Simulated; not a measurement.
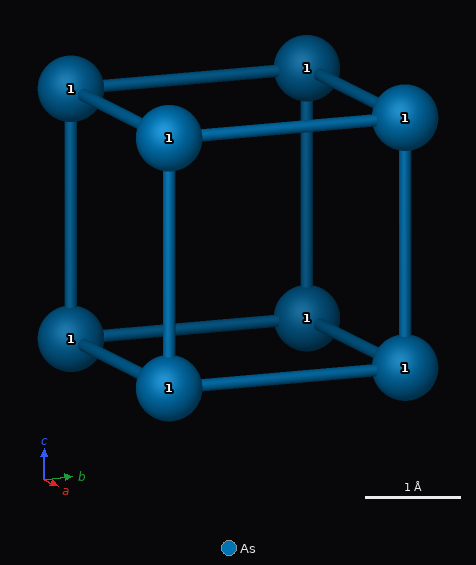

Fig. 1: The input geometry (ball-and-stick view of the cell of the calculation, seen slightly off an axis; atoms are numbered from 1 in the order of the input). An atom can appear more than once, as a periodic image.

# Run report: As, single-point calculation

- system: As (Pm-3m, 1 atom in the cell)
- method: DFT, PBEsol, all-electron datasets made for the crystal, no spin polarisation

Figures and captions count atoms from 1; the log counts them from 0 in places.

Input:
```yaml
crystal:
  lattice:
    - [2.6904971566, 0.0, 0.0]
    - [0.0, 2.6904971566, 0.0]
    - [0.0, 0.0, 2.6904971566]
  atoms:
    - { symbol: As, position: [0.0, 0.0, 0.0] }
kpoints:
  mp_grid: { grid: [14, 14, 14] }
scf:
  occupations: { method: fermi_dirac, width: 0.05 }
hamiltonian:
  xc: pbesol
  pseudopotentials: { kind: all_electron, datasets: crystal }
output:
  forces: true
  stress: true
  eigenvalues: true
basis:
  xc_grid: 2
```

Run on 1 thread of Arm Neoverse V2, 112 GiB of memory available, shared host.

Run as:
```bash
dft run input.yaml --threads 1 --pin off --max-ram 2048MiB --backend cpu --events-out ev --progress --plain --runs-dir out
```

Log:
```
hamiltonian.pseudopotentials.datasets: crystal makes datasets for this crystal and solves the spheres of its atoms anew in each pass: cutoff 180.0 eV, the density's 720.0 eV; recipe a821a737ab42.33, for an error of 0.50 meV an atom under PBE, 0.5 meV for the cell; an energy difference from a run of another recipe may be off by several times the error for the cell, under r2SCAN by more, where some 0.1 meV an atom stays at smaller errors; As in spheres of 1.344 Å, 5 of its electrons in bands, 10 on its site; only band paths and densities of states list, in semicore columns, the levels of the semicore shells that are solved separately: 3d of As
Engine: dft, aarch64-unknown-linux-gnu
Pseudopotentials: kind: all_electron
Pseudopotential: As, paw, valence charge 15, recommended cutoff 180 eV (normal), crystal/all_electron/pbesol/scalar/gaussian/As, Koelling and Harmon's equation, gaussian nucleus
Functional definition: PBEsol
  exchange = pbesol_x
  correlation = pbesol_c
Crystal: 1 atoms, lattice volume = 19.476 Å³
Basis set: ecut = 180 eV, 93 PW (Γ), exchange–correlation on 24×24×24 points (8 copies of the dense FFT grid, shifted against one another)
Bands: 7, of which v1, the nominal top of the filled ones, is band 3 counted from 1 (2 counted from 0)
Symmetry: 48 space group operations
Space group: Pm-3m (ITA 221), of the structure as read, at distance tolerance 2.7e-5 Å
k-points: 120 of 2744
Non-local potential: As, projectors of the file, l = 0: 1, l = 1: 1
PAW form: soft (Blöchl's): semilocal exchange-correlation on the pseudo side does not see the compensation charge
PAW one-centre angular grid: As, 110 points (default); XC on its mesh's 1901 points in the sphere
Initial density: superposition of atomic densities (neutral atoms: chi_scale 0, normalization atom)
Initial wavefunctions: pseudopotential atomic-orbital guess
Functional: x = pbesol(κ = 0.804, μ = 0.12345679012345678), c = pbesol(β = 0.046)
iter 1 solved again at ethr=5.77e-4 eV; its pass at ethr=1.00e-1 eV (dr2=2.88e-2 eV) is discarded
SCF iter   1: F=—  HF=-61480.746410 eV  |F-HF|=—  |Δ(HF+E_count)|=         —  Δρ=1.58e-2  dr2=2.98e-2  ethr=5.77e-4  ⟨swp⟩=3.6  Hψ=5679  notcnv=0
preconditioner: auto → none  [metal: Δε(μ)=0.072 eV  Ē_g=15.122 eV  σ=0.050 eV  W_gap=0.34  n_scr=0 (ndim 8)  ℏωp=18.8 eV  f_vac=0.000  D(μ)=0.62/eV (n_scr^D=6)]
SCF iter   2: F=—  HF=-61480.754435 eV  |F-HF|=—  |Δ(HF+E_count)|=   8.02e-3  Δρ=7.96e-3  dr2=7.64e-3  ethr=5.77e-4  ⟨swp⟩=2.0  Hψ=1172  notcnv=0  defer=5
iter 3 solved again at ethr=2.11e-7 eV; its pass at ethr=1.53e-4 eV (dr2=1.06e-5 eV) is discarded
SCF iter   3: F=—  HF=-61480.756524 eV  |F-HF|=—  |Δ(HF+E_count)|=   2.09e-3  Δρ=2.63e-4  dr2=9.67e-6  ethr=2.11e-7  ⟨swp⟩=2.0  Hψ=4024  notcnv=0  defer=3
SCF iter   4: F=—  HF=-61480.756509 eV  |F-HF|=—  |Δ(HF+E_count)|=   1.52e-5  Δρ=1.22e-4  dr2=2.08e-6  ethr=1.93e-7  ⟨swp⟩=2.0  Hψ=1156  notcnv=0  defer=2
SCF iter   5: F=—  HF=-61480.756500 eV  |F-HF|=—  |Δ(HF+E_count)|=   8.72e-6  Δρ=4.77e-6  dr2=1.76e-9  ethr=4.17e-8  ⟨swp⟩=2.9  Hψ=1326  notcnv=0  defer=1
SCF iter   6: F=-61480.756500 eV  HF=-61480.756500 eV  |F-HF|=1.33e-9  |Δ(HF+E_count)|=   2.25e-9  Δρ=1.65e-6  dr2=5.16e-10  ethr=3.52e-11  ⟨swp⟩=3.0  Hψ=1473  notcnv=0  defer=1
SCF 1 converged in 6 iterations: F = -61480.756498 eV  dr2 = 5.16e-10
  Residual-converged pass: ⟨swp⟩=1.9  Hψ=972  notcnv=0  max |occ|·‖R‖ = 3.7e-6 eV (tolerance 3.7e-6 eV)  dr2=5.20e-10  dr2_onsite=1.56e-9  max |Δocc| = 7.4e-11
  greatest PAW one-centre occupation: 0.799 electrons in one spin orbital (limit 2), on the As atom at site 0 (counted from 0), in its partial waves of l = 0
```

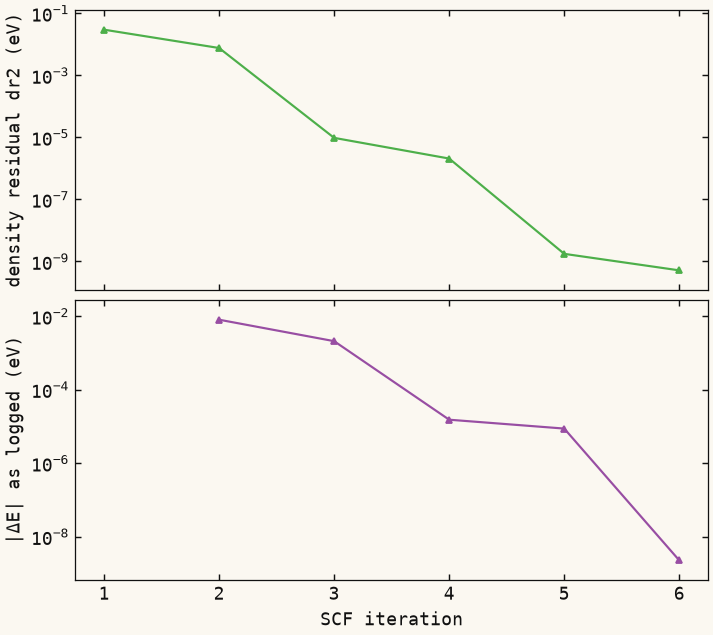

Fig. 2: Convergence of the self-consistent field: density residual dr2 and size of the energy change against the SCF iteration. The residual falls at every step.

```
SCF converged after 6 iterations
Free energy (F): -61480.756498 eV
Harris-Foulkes:  -61480.756498 eV  (|F-HF|=1.33e-9)
Internal energy: -61480.751641 eV  (E = F + TS)
E sigma→0 (E₀):  -61480.754070 eV
Entropy (-TS):   -0.004857 eV (-4.857 meV/atom)
Past the cutoff: the bands carry plane waves up to 1.75 times it, of which those up to 1.5 times it add -0.000049 eV an atom, each by itself; the spheres take 0.000048 eV an atom off the energy for waves past 1.75 times it
By the cutoff:   a pressure is off by up to 0.005 GPa (1.2 times the spheres' own share and the shells' term, over an atom's volume, and 0.004 GPa: a bound that held against runs at twice the plane waves)
Past the cutoffs: a stress includes 0.0041 GPa for waves and charges beyond them, in addition to the slope of what the spheres take
In the spheres:  the bands' charges fall short by 4.1e-7 e at most (sound up to 1e-3), those of shells solved beside the bands by 4.8e-8 e (sound up to 5e-4)
Fermi energy:    12.525969 eV
--- Per-component energies (eV) ---
  E_band       = 31.459642
  E_kinetic    = 66.208077
  E_local      = -1143.910122  (includes V_loc(G=0)·N_el)
  E_nonlocal   = -0.683789
  E_hartree    = 586.394023
  E_xc         = -61.173222
  E_vxc        = -74.101459  (∫ρ·V_xc dr)
  E_paw        = -64342.549261  (= ΣΔE_a)
  E_vpaw       = -5112.152011  (= ΣTr[D̂ρ^β])
  E_ewald      = -1708.349233
  E_smearing   = -0.004857  (= −TS)
  E_closure    = 5123.311885  (closes the sum)
  Σ components = -61480.756498   (vs F -61480.756498, Δ=0.00e0)
  The terms above E_closure are by the made datasets' own strengths, without shells solved beside the bands.
--- Forces (eV/Å), atoms counted from 1 ---
  atom   1  As    -0.00000000    -0.00000000     0.00000000
  max |Σ_I F_I| component: 1.64e-32 eV/Å
--- Stress (GPa, compression-positive) ---
        0.002690       0.000000       0.000000
        0.000000       0.002690       0.000000
        0.000000       0.000000       0.002690
  P = ⅓ Tr σ = 0.0027 GPa (0.027 kbar)
  It holds what live shells' own plane waves past their cutoff add
--- Band table (eV; the first three rows and the last of 120) ---
  k-point 0: bands = ["-2.5854", "16.7387", "16.7387", "16.7387", "21.1521"]
  k-point 1: bands = ["-2.4899", "15.4961", "16.8234", "16.8234", "21.2395"]
  k-point 2: bands = ["-2.2055", "13.3123", "17.0717", "17.0717", "21.4991"]
  k-point 119: bands = ["7.7012", "10.6981", "10.6981", "10.6981", "18.4444"]
```

Key numbers:

```tsv
quantity	value
outcome	converged
space group (tolerance 0.01 Å)	Pm-3m (221)
electrons in bands (core shells apart)	5
free energy	−61480.7565 eV
Fermi energy	12.526 eV
pressure	0.00 GPa
largest force (length of the vector)	under 0.001 eV/Å
wall time	2.8 s
peak memory	0.3 GiB
```

Remarks:

Settings chosen away from the usual ones: basis.xc_grid = 2.
